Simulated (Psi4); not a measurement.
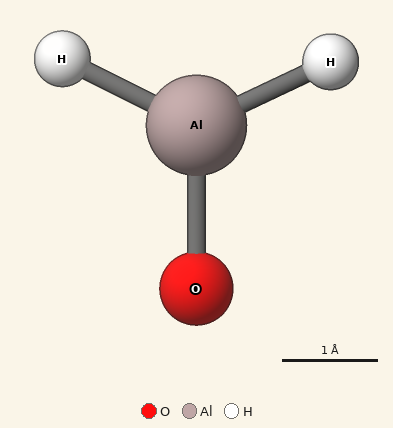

The input geometry (ball-and-stick view, seen on its broad side). Sticks mark near contacts.

# AlH2O: excited-state calculation

AlH2O, multiplicity 2, SMILES [O][AlH2], computed with CIS/6-311G, UHF (Psi4 1.11).

The geometry comes from this level: PBE0-D4/def2-TZVP.

### The input (job.py)
```python
import psi4

psi4.set_memory('1600 MB')
psi4.set_num_threads(1)
psi4.set_output_file('output.dat', False)

with open('alh2o.xyz') as f:
    atoms = ''.join(f.readlines()[2:])
molecule = psi4.geometry('0 2\n' + atoms + 'symmetry c1')

psi4.set_options({
    'basis': '6-311G',
    'reference': 'uhf',
    'scf_type': 'disk_df',
    'tdscf_states': 4,
    'tdscf_tda': True,
})

e = psi4.energy('td-scf')
print(f'total energy {e:.8f} hartree = {e * 27.211386:.5f} eV')
```

### File alh2o.xyz
```
4
AlH2O
O      0.062600    -0.856300     1.401400
Al     0.011300     0.029900    -0.080400
H     -1.149600    -0.360800    -1.076000
H      1.131100     1.126800    -0.265300
```

Machine: 1 thread of AMD EPYC (Zen 3), 24 GiB of memory available, shared host.

Run as:
```bash
python job.py
```

### Log
```
Psi4 1.11 release

   => Loading Basis Set <=

    Name: 6-311G
    Role: ORBITAL
    Keyword: BASIS

         ---------------------------------------------------------
                                   SCF
                              UHF Reference
                        1 Threads,   1525 MiB Core
         ---------------------------------------------------------

  ==> Geometry <==

    Molecular point group: c1
    Full point group: C1

    Geometry (in Angstrom), charge = 0, multiplicity = 2:

       Center              X                  Y                   Z               Mass
    ------------   -----------------  -----------------  -----------------  -----------------
         O            0.033983238713    -0.586970438891     0.981456041291    15.994914619570
         AL          -0.017316761287     0.299229561109    -0.500343958709    26.981538530000
         H           -1.178216761287    -0.091470438891    -1.495943958709     1.007825032230
         H            1.102483238713     1.396129561109    -0.685243958709     1.007825032230

  Running in c1 symmetry.

  Rotational constants: A =      4.14450  B =      0.50513  C =      0.45025 [cm^-1]
  Rotational constants: A = 124248.94045  B =  15143.29130  C =  13498.15465 [MHz]
  Nuclear repulsion =   43.785130971524083

  Charge       = 0
  Multiplicity = 2
  Electrons    = 23
  Nalpha       = 12
  Nbeta        = 11

  ==> Algorithm <==

  SCF Algorithm Type is DISK_DF.
  DIIS enabled.
  MOM disabled.
  Fractional occupation disabled.
  Guess Type is SAD.
  Energy threshold   = 1.00e-06
  Density threshold  = 1.00e-06
  Integral threshold = 1.00e-12

  ==> Primary Basis <==

  Basis Set: 6-311G
    Blend: 6-311G
    Number of shells: 24
    Number of basis functions: 40
    Number of Cartesian functions: 40
    Spherical Harmonics?: true
    Max angular momentum: 1

   => Loading Basis Set <=

    Name: (6-311G AUX)
    Role: JKFIT
    Keyword: DF_BASIS_SCF

  ==> Integral Setup <==

  ==> DiskDFJK: Density-Fitted J/K Matrices <==

    J tasked:                  Yes
    K tasked:                  Yes
    wK tasked:                  No
    Integrals threads:           1
    Memory [MiB]:             1144
    Algorithm:                Core
    Integral Cache:           NONE
    Schwarz Cutoff:          1E-12
    Fitting Condition:       1E-10

   => Auxiliary Basis Set <=

  Basis Set: (6-311G AUX)
    Blend: CC-PVTZ-JKFIT
    Number of shells: 82
    Number of basis functions: 260
    Number of Cartesian functions: 311
    Spherical Harmonics?: true
    Max angular momentum: 4

  Minimum eigenvalue in the overlap matrix is 2.6067088637E-02.
  Reciprocal condition number of the overlap matrix is 6.4435629566E-03.
    Using symmetric orthogonalization.

  ==> Pre-Iterations <==

  SCF Guess: Superposition of Atomic Densities via on-the-fly atomic UHF (no occupation information).

   -------------------------
    Irrep   Nso     Nmo
   -------------------------
     A         40      40
   -------------------------
    Total      40      40
   -------------------------

  ==> Iterations <==

                           Total Energy        Delta E     RMS |[F,P]|

   @DF-UHF iter SAD:  -316.74503857723937   -3.16745e+02   0.00000e+00
   @DF-UHF iter   1:  -317.47188629341957   -7.26848e-01   1.80709e-02 ADIIS/DIIS
   @DF-UHF iter   2:  -317.05467533849531    4.17211e-01   3.14500e-02 ADIIS/DIIS
   @DF-UHF iter   3:  -317.82555388939556   -7.70879e-01   4.96433e-03 ADIIS/DIIS
   @DF-UHF iter   4:  -317.87768548148568   -5.21316e-02   2.89634e-03 ADIIS/DIIS
   @DF-UHF iter   5:  -317.90205688889989   -2.43714e-02   7.30693e-04 ADIIS/DIIS
   @DF-UHF iter   6:  -317.90329431026299   -1.23742e-03   4.64471e-04 ADIIS/DIIS
   @DF-UHF iter   7:  -317.90399771641847   -7.03406e-04   3.19124e-04 ADIIS/DIIS
   @DF-UHF iter   8:  -317.90426795310293   -2.70237e-04   7.40669e-05 DIIS
   @DF-UHF iter   9:  -317.90428026595470   -1.23129e-05   4.55900e-05 DIIS
   @DF-UHF iter  10:  -317.90428386826846   -3.60231e-06   1.18169e-05 DIIS
   @DF-UHF iter  11:  -317.90428415301108   -2.84743e-07   1.31535e-06 DIIS
   @DF-UHF iter  12:  -317.90428415750762   -4.49654e-09   9.11396e-07 DIIS
  Energy and wave function converged.

  ==> Post-Iterations <==

   @Spin Contamination Metric:   7.001026744E-03
   @S^2 Expected:                7.500000000E-01
   @S^2 Observed:                7.570010267E-01
   @S   Expected:                5.000000000E-01
   @S   Observed:                5.000000000E-01

    Orbital Energies [Eh]
    ---------------------

    Alpha Occupied:

       1A    -58.517768     2A    -20.588400     3A     -4.932659
       4A     -3.247721     5A     -3.246754     6A     -3.246485
       7A     -1.326426     8A     -0.622769     9A     -0.611461
      10A     -0.534520    11A     -0.516099    12A     -0.452958

    Alpha Virtual:

      13A      0.034846    14A      0.094058    15A      0.118465
      16A      0.131819    17A      0.183348    18A      0.213942
      19A      0.264136    20A      0.316445    21A      0.507722
      22A      0.530850    23A      0.819179    24A      0.840269
      25A      0.847074    26A      1.026731    27A      1.076739
      28A      1.120355    29A      1.391131    30A      2.687962
      31A      2.713860    32A      4.503485    33A      5.301526
      34A      5.315910    35A      5.391791    36A      8.606013
      37A      8.651257    38A      8.704121    39A     51.392868
      40A    122.623243

    Beta Occupied:

       1A    -58.518584     2A    -20.549192     3A     -4.933904
       4A     -3.249378     5A     -3.247782     6A     -3.247515
       7A     -1.160726     8A     -0.585627     9A     -0.482760
      10A     -0.474565    11A     -0.456199

    Beta Virtual:

      12A      0.036413    13A      0.070969    14A      0.096645
      15A      0.135950    16A      0.139137    17A      0.181431
      18A      0.214440    19A      0.318914    20A      0.320657
      21A      0.511425    22A      0.541958    23A      0.816801
      24A      0.840978    25A      0.850503    26A      1.053230
      27A      1.145286    28A      1.226896    29A      1.436834
      30A      2.691714    31A      2.717807    32A      4.502095
      33A      5.345013    34A      5.418415    35A      5.432259
      36A      8.605213    37A      8.650598    38A      8.703168
      39A     51.415454    40A    122.622561

    Final Occupation by Irrep:
              A
    DOCC [    11 ]
    SOCC [     1 ]
    NA   [    12 ]
    NB   [    11 ]

  @DF-UHF Final Energy:  -317.90428415750762

   => Energetics <=

    Nuclear Repulsion Energy =             43.7851309715240831
    One-Electron Energy =                -528.6284337477289910
    Two-Electron Energy =                 166.9390186186973040
    Total Energy =                       -317.9042841575076181

  UHF NO Occupations:
  HONO-2 :   10  A 1.9990373
  HONO-1 :   11  A 1.9982663
  HONO-0 :   12  A 1.0000000
  LUNO+0 :   13  A 0.0017337
  LUNO+1 :   14  A 0.0009627
  LUNO+2 :   15  A 0.0003830
  LUNO+3 :   16  A 0.0003396

Computation Completed

Properties will be evaluated at   0.000000,   0.000000,   0.000000 [a0]

Properties computed using the SCF density matrix

 Multipole Moments:

 ------------------------------------------------------------------------------------
     Multipole            Electronic (a.u.)      Nuclear  (a.u.)        Total (a.u.)
 ------------------------------------------------------------------------------------

 L = 1.  Multiply by 2.5417464519 to convert [e a0] to [Debye]
 Dipole X            :          0.0272845           -0.0547747           -0.0274902
 Dipole Y            :         -0.4649813            0.9427464            0.4777651
 Dipole Z            :          0.7769486           -1.5760525           -0.7991039
 Magnitude           :                                                    0.9314409

 ------------------------------------------------------------------------------------

	total time  =          1 seconds =       0.02 minutes

******************************************************************************************
**********                               WARNING                                **********
**********       The names of excited state variables changed between 1.5       **********
**********     and 1.6. For a quick solution, remove the symmetry specifier     **********
**********   from the variable name. For full details, see 'Notes on Psivars'   **********
**********                        in the documentation.                         **********
******************************************************************************************

         ---------------------------------------------------------
                         TDSCF excitation energies
         ---------------------------------------------------------

  ==> Options <==

     Residual threshold  : 1.0000e-04
     Initial guess       : denominators
     Reference           : UHF
     Solver type         : TDA (Davidson)

  ==> Requested Excitations <==

      4 singlet states with A symmetry

  ==> Seeking the lowest 4 singlet states with A symmetry

                         Generalized Davidson Solver

  ==> Options <==

    Max number of iterations        = 60
    Eigenvector tolerance           = 1.0000e-04
    Max number of expansion vectors = 800

  => Iterations <=
                           Max[D[value]]     Max[|R|]   # vectors
  DavidsonSolver iter   1:   2.83572e-01  2.09642e-01     16
  DavidsonSolver iter   2:   1.73173e-01  8.12260e-02     20
  DavidsonSolver iter   3:   1.00259e-02  1.55829e-02     24
  DavidsonSolver iter   4:   2.64059e-04  3.24885e-03     28
  DavidsonSolver iter   5:   7.15433e-06  5.61207e-04     32
  DavidsonSolver iter   6:   1.23022e-07  9.42612e-05     35      Converged

******************************************************************************************
**********                               WARNING                                **********
**********  Length-gauge rotatory strengths are **NOT** gauge-origin invariant  **********
******************************************************************************************

                                    Excitation Energy         Total Energy        Oscillator Strength             Rotatory Strength
     #   Sym: GS->ES (Trans)        au              eV              au          au (length)    au (velocity)    au (length)    au (velocity)
    ---- -------------------- --------------- --------------- --------------- --------------- --------------- --------------- ---------------
     1        A->A (1 A)       0.01487         0.40457        -317.88942       0.0000          0.0000         -0.0000         -0.0000
     2        A->A (1 A)       0.05294         1.44066        -317.85134       0.0001          0.0383          0.0000          0.0000
     3        A->A (1 A)       0.24901         6.77599        -317.65527       0.0000          0.0000         -0.0000         -0.0000
     4        A->A (1 A)       0.26678         7.25959        -317.63750       0.0000          0.0000          0.0000          0.0000

Contributing excitations
Only contributions with abs(coeff) > 1.00e-01 will be printed:

Excited State    1 (1 A):   0.01487 au   3064.62 nm f = 0.0000
Alpha orbitals:
  Sums of squares: Xssq =  7.503973e-04
Beta orbitals:
  Sums of squares: Xssq =  9.992496e-01
     10a (b) ->  13a (b)   -0.812820 (66.068%)
     10a (b) ->  16a (b)   -0.433658 (18.806%)
     10a (b) ->  19a (b)   -0.357851 (12.806%)
     10a (b) ->  28a (b)   -0.126481 ( 1.600%)

Excited State    2 (1 A):   0.05294 au   860.60 nm f = 0.0001
Alpha orbitals:
  Sums of squares: Xssq =  7.867101e-04
Beta orbitals:
  Sums of squares: Xssq =  9.992133e-01
      8a (b) ->  13a (b)   -0.396952 (15.757%)
      8a (b) ->  16a (b)   -0.214942 ( 4.620%)
      8a (b) ->  19a (b)   -0.192918 ( 3.722%)
      9a (b) ->  13a (b)   -0.711324 (50.598%)
      9a (b) ->  16a (b)   -0.375396 (14.092%)
      9a (b) ->  19a (b)   -0.298634 ( 8.918%)
      9a (b) ->  28a (b)   -0.103800 ( 1.077%)

Excited State    3 (1 A):   0.24901 au   182.98 nm f = 0.0000
Alpha orbitals:
  Sums of squares: Xssq =  5.962059e-01
     12a (a) ->  13a (a)   -0.727251 (52.889%)
     12a (a) ->  17a (a)   -0.257187 ( 6.615%)
Beta orbitals:
  Sums of squares: Xssq =  4.037941e-01
     11a (b) ->  12a (b)   -0.595629 (35.477%)
     11a (b) ->  17a (b)   -0.220253 ( 4.851%)

Excited State    4 (1 A):   0.26678 au   170.79 nm f = 0.0000
Alpha orbitals:
  Sums of squares: Xssq =  4.040006e-01
     12a (a) ->  13a (a)    0.606760 (36.816%)
     12a (a) ->  17a (a)    0.187827 ( 3.528%)
Beta orbitals:
  Sums of squares: Xssq =  5.959994e-01
     11a (b) ->  12a (b)   -0.733191 (53.757%)
     11a (b) ->  17a (b)   -0.240234 ( 5.771%)

******************************************************************************************
**********                               WARNING                                **********
**********       The names of excited state variables changed between 1.5       **********
**********     and 1.6. For a quick solution, remove the symmetry specifier     **********
**********   from the variable name. For full details, see 'Notes on Psivars'   **********
**********                        in the documentation.                         **********
******************************************************************************************
```

### Standard output
```
total energy -317.90428416 hartree = -8650.61619 eV
```

### Summary

```tsv
quantity	value
outcome	converged
total energy	−317.904284 hartree
basis functions	40
⟨S²⟩	0.757
lowest excitation	0.40 eV
wall time	2.1 s
peak memory	0.2 GiB
```
